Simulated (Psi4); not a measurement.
## Run report: BH$_{2}$O, single-point calculation

BH$_{2}$O, multiplicity 2, SMILES B[O], computed with MN15/cc-pVTZ, UKS (Psi4 1.11).

The geometry comes from this level: PBE0-D4/def2-TZVP.

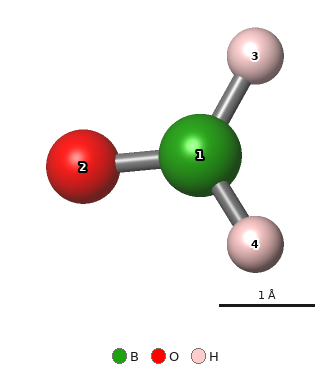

Figure 1. The structure (ball-and-stick view, seen at a tilt; atoms are numbered from 1 in the order of the input).

Input file (bh2o.dat):
```
memory 1600 mb

molecule m {
  0 2
  B     -0.00207870    -0.01946418    -0.02853486
  O      1.93753620    -0.64401866     1.27915561
  H     -1.98912572    -1.11059204     0.28648248
  H      0.15854802     1.66012440    -1.57527570
  units au
  symmetry c1
}

set {
  reference uks
  puream true
  scf_type pk
  dft_radial_points 35
  dft_spherical_points 110
  maxiter 100
}

e_tot, wfn = energy("mn15/cc-pVTZ", return_wfn=True)
```

Run as:
```bash
psi4 -n 1 bh2o.dat bh2o.out
```

The program's output:
```
Psi4 1.11 release

   => Loading Basis Set <=

    Name: CC-PVTZ
    Role: ORBITAL
    Keyword: BASIS

         ---------------------------------------------------------
                                   SCF
                              UKS Reference
                        1 Threads,   1525 MiB Core
         ---------------------------------------------------------

  ==> Geometry <==

    Molecular point group: c1
    Full point group: C1

    Geometry (in Bohr), charge = 0, multiplicity = 2:

       Center              X                  Y                   Z               Mass
    ------------   -----------------  -----------------  -----------------  -----------------
         B           -1.005630369066     0.323799869693    -0.677984967215    11.009305360000
         O            0.933984530934    -0.300754610307     0.629705502785    15.994914619570
         H           -2.992677389066    -0.767327990307    -0.362967627215     1.007825032230
         H           -0.845003649066     2.003388449693    -2.224725807215     1.007825032230

  Running in c1 symmetry.

  Rotational constants: A =      7.58240  B =      1.18840  C =      1.02738 [cm^-1]
  Rotational constants: A = 227314.51376  B =  35627.23291  C =  30799.92899 [MHz]
  Nuclear repulsion =   25.066185928783817

  Charge       = 0
  Multiplicity = 2
  Electrons    = 15
  Nalpha       = 8
  Nbeta        = 7

  ==> Algorithm <==

  SCF Algorithm Type is PK.
  DIIS enabled.
  MOM disabled.
  Fractional occupation disabled.
  Guess Type is SAD.
  Energy threshold   = 1.00e-06
  Density threshold  = 1.00e-06
  Integral threshold = 1.00e-12

  ==> Primary Basis <==

  Basis Set: CC-PVTZ
    Blend: CC-PVTZ
    Number of shells: 32
    Number of basis functions: 88
    Number of Cartesian functions: 100
    Spherical Harmonics?: true
    Max angular momentum: 3

  ==> DFT Potential <==

   => LibXC <=

    Version 7.1.2

   => Composite Functional: MN15 <=

   MN15 Hybrid Meta-GGA Exchange-Correlation Functional

    Deriv               =              1
    GGA                 =           TRUE
    Meta                =           TRUE

    Exchange Hybrid     =           TRUE
    MP2 Hybrid          =          FALSE

   => Exchange Functionals <=

    1.0000   XC_HYB_MGGA_X_MN15

   => Exact (HF) Exchange <=

    0.4400               HF

   => Correlation Functionals <=

    1.0000   XC_MGGA_C_MN15

   => LibXC Density Thresholds  <==

    XC_MGGA_C_MN15:  1.00E-15
    XC_HYB_MGGA_X_MN15:  1.00E-15

   => Molecular Quadrature <=

    Radial Scheme          =       TREUTLER
    Pruning Scheme         =           NONE
    Nuclear Scheme         =       TREUTLER

    Blocking Scheme        =         OCTREE
    BS radius alpha        =              1
    Pruning alpha          =              1
    Radial Points          =             35
    Spherical Points       =            110
    Total Points           =          15126
    Total Blocks           =            158
    Max Points             =            241
    Max Functions          =             88
    Weights Tolerance      =       1.00E-15

  ==> Integral Setup <==

  Using in-core PK algorithm.
   Calculation information:
      Number of atoms:                   4
      Number of AO shells:              32
      Number of primitives:             68
      Number of atomic orbitals:       100
      Number of basis functions:        88

      Integral cutoff                 1.00e-12
      Number of threads:                 1

  Performing in-core PK
  Using 15338972 doubles for integral storage.
  We computed 139656 shell quartets total.
  Whereas there are 139656 unique shell quartets.

  ==> DiskJK: Disk-Based J/K Matrices <==

    J tasked:                  Yes
    K tasked:                  Yes
    wK tasked:                  No
    Memory [MiB]:             1049
    Schwarz Cutoff:          1E-12

  Cached 100.0% of DFT collocation blocks in 0.092 [GiB].

  Minimum eigenvalue in the overlap matrix is 2.2315489465E-03.
  Reciprocal condition number of the overlap matrix is 4.2356267017E-04.
    Using symmetric orthogonalization.

  ==> Pre-Iterations <==

  SCF Guess: Superposition of Atomic Densities via on-the-fly atomic UHF (no occupation information).

   -------------------------
    Irrep   Nso     Nmo
   -------------------------
     A         88      88
   -------------------------
    Total      88      88
   -------------------------

  ==> Iterations <==

                        Total Energy        Delta E     RMS |[F,P]|

   @UKS iter SAD:  -100.45030808451371   -1.00450e+02   0.00000e+00
   @UKS iter   1:  -101.01154939744750   -5.61241e-01   6.86835e-03 DIIS/ADIIS
   @UKS iter   2:  -100.63706414070126    3.74485e-01   1.29023e-02 DIIS/ADIIS
   @UKS iter   3:  -101.16435966752252   -5.27296e-01   7.92384e-04 DIIS/ADIIS
   @UKS iter   4:  -101.16776926448493   -3.40960e-03   5.91578e-04 DIIS/ADIIS
   @UKS iter   5:  -101.16942200838712   -1.65274e-03   2.14595e-04 DIIS/ADIIS
   @UKS iter   6:  -101.16983792526725   -4.15917e-04   3.44541e-05 DIIS
   @UKS iter   7:  -101.16986972182150   -3.17966e-05   1.01463e-05 DIIS
   @UKS iter   8:  -101.16987142445400   -1.70263e-06   2.38610e-06 DIIS
   @UKS iter   9:  -101.16987147528307   -5.08291e-08   3.19375e-07 DIIS
  Energy and wave function converged.

  ==> Post-Iterations <==

   Electrons on quadrature grid:
      Nalpha   =    7.9998205743 ; deviation = -1.794e-04
      Nbeta    =    6.9999483120 ; deviation = -5.169e-05
      Ntotal   =   14.9997688863 ; deviation = -2.311e-04

   @Spin Contamination Metric:   7.660565327E-03
   @S^2 Expected:                7.500000000E-01
   @S^2 Observed:                7.576605653E-01
   @S   Expected:                5.000000000E-01
   @S   Observed:                5.000000000E-01

    Orbital Energies [Eh]
    ---------------------

    Alpha Occupied:

       1A    -18.894208     2A     -6.725040     3A     -1.073105
       4A     -0.562804     5A     -0.513369     6A     -0.478948
       7A     -0.448284     8A     -0.360879

    Alpha Virtual:

       9A      0.006728    10A      0.127295    11A      0.139374
      12A      0.189374    13A      0.212824    14A      0.222164
      15A      0.249303    16A      0.386077    17A      0.386152
      18A      0.454860    19A      0.458301    20A      0.540847
      21A      0.563893    22A      0.624476    23A      0.703726
      24A      0.709965    25A      0.762858    26A      0.885652
      27A      0.942699    28A      0.945453    29A      1.059720
      30A      1.086457    31A      1.150490    32A      1.194465
      33A      1.300091    34A      1.305300    35A      1.385585
      36A      1.460296    37A      1.546787    38A      1.595090
      39A      1.602715    40A      1.750396    41A      1.795458
      42A      1.800353    43A      1.873194    44A      1.936568
      45A      1.981491    46A      2.051122    47A      2.076732
      48A      2.099279    49A      2.311733    50A      2.436397
      51A      2.521487    52A      2.540793    53A      2.581936
      54A      2.683342    55A      2.949838    56A      3.231711
      57A      3.374853    58A      3.450940    59A      3.549503
      60A      3.671005    61A      3.722598    62A      3.737374
      63A      3.740147    64A      3.871796    65A      3.951616
      66A      4.021028    67A      4.054232    68A      4.198512
      69A      4.205327    70A      4.265357    71A      4.442411
      72A      4.499801    73A      4.633343    74A      4.923714
      75A      5.026637    76A      5.094145    77A      5.292184
      78A      5.380064    79A      5.515668    80A      5.575963
      81A      5.969065    82A      6.128600    83A      6.187811
      84A      6.589645    85A      6.647611    86A      6.660045
      87A      8.157879    88A      9.744590

    Beta Occupied:

       1A    -18.881328     2A     -6.726228     3A     -1.027133
       4A     -0.540906     5A     -0.455568     6A     -0.437922
       7A     -0.424722

    Beta Virtual:

       8A     -0.145374     9A      0.004264    10A      0.129534
      11A      0.147683    12A      0.192871    13A      0.212179
      14A      0.241560    15A      0.245257    16A      0.385145
      17A      0.388895    18A      0.460058    19A      0.470818
      20A      0.540012    21A      0.566491    22A      0.623744
      23A      0.710725    24A      0.717977    25A      0.815034
      26A      0.882681    27A      0.955816    28A      0.957207
      29A      1.076427    30A      1.086200    31A      1.171635
      32A      1.190827    33A      1.285737    34A      1.313099
      35A      1.384041    36A      1.452929    37A      1.566532
      38A      1.593370    39A      1.620612    40A      1.734607
      41A      1.774613    42A      1.791014    43A      1.848273
      44A      1.940844    45A      1.951442    46A      2.024863
      47A      2.073762    48A      2.089582    49A      2.288056
      50A      2.420715    51A      2.517701    52A      2.526499
      53A      2.566505    54A      2.692137    55A      2.955643
      56A      3.248815    57A      3.413711    58A      3.455666
      59A      3.564244    60A      3.647422    61A      3.679201
      62A      3.737700    63A      3.790370    64A      3.884711
      65A      3.985121    66A      4.012041    67A      4.093622
      68A      4.224530    69A      4.224647    70A      4.288876
      71A      4.461054    72A      4.496679    73A      4.625819
      74A      4.945587    75A      5.090492    76A      5.106890
      77A      5.311300    78A      5.383839    79A      5.478038
      80A      5.581618    81A      5.970923    82A      6.193896
      83A      6.279846    84A      6.561001    85A      6.631839
      86A      6.710455    87A      8.161275    88A      9.752999

    Final Occupation by Irrep:
              A
    DOCC [     7 ]
    SOCC [     1 ]
    NA   [     8 ]
    NB   [     7 ]

  @UKS Final Energy:  -101.16987147528307

   => Energetics <=

    Nuclear Repulsion Energy =             25.0661859287838169
    One-Electron Energy =                -187.0766521351567349
    Two-Electron Energy =                  68.4387314881312534
    DFT Exchange-Correlation Energy =      -7.5981367570414138
    Empirical Dispersion Energy =           0.0000000000000000
    VV10 Nonlocal Energy =                  0.0000000000000000
    Total Energy =                       -101.1698714752830739

  UHF NO Occupations:
  HONO-2 :    6  A 1.9986047
  HONO-1 :    7  A 1.9982343
  HONO-0 :    8  A 1.0000000
  LUNO+0 :    9  A 0.0017657
  LUNO+1 :   10  A 0.0013953
  LUNO+2 :   11  A 0.0004270
  LUNO+3 :   12  A 0.0001404

Computation Completed

Properties will be evaluated at   0.000000,   0.000000,   0.000000 [a0]

Properties computed using the SCF density matrix

 Multipole Moments:

 ------------------------------------------------------------------------------------
     Multipole            Electronic (a.u.)      Nuclear  (a.u.)        Total (a.u.)
 ------------------------------------------------------------------------------------

 L = 1.  Multiply by 2.5417464519 to convert [e a0] to [Debye]
 Dipole X            :          0.9576729           -1.3939566           -0.4362837
 Dipole Y            :         -0.3085673            0.4490229            0.1404557
 Dipole Z            :          0.6458581           -0.9399742           -0.2941162
 Magnitude           :                                                    0.5445876

 ------------------------------------------------------------------------------------

	total time  =          2 seconds =       0.03 minutes

    Psi4 run time: 0:00:02.24
```

Key numbers:

```json
{"quantity": "outcome", "value": "converged"}
{"quantity": "total energy", "value": "−101.169871 hartree"}
{"quantity": "basis functions", "value": "88"}
{"quantity": "⟨S²⟩", "value": "0.758"}
{"quantity": "dipole moment", "value": "1.38 D"}
{"quantity": "hardware", "value": "1 thread of Intel Xeon (Granite Rapids), 16 GiB of memory available, shared host"}
{"quantity": "wall time", "value": "2.9 s"}
{"quantity": "peak memory", "value": "0.44 GiB"}
```
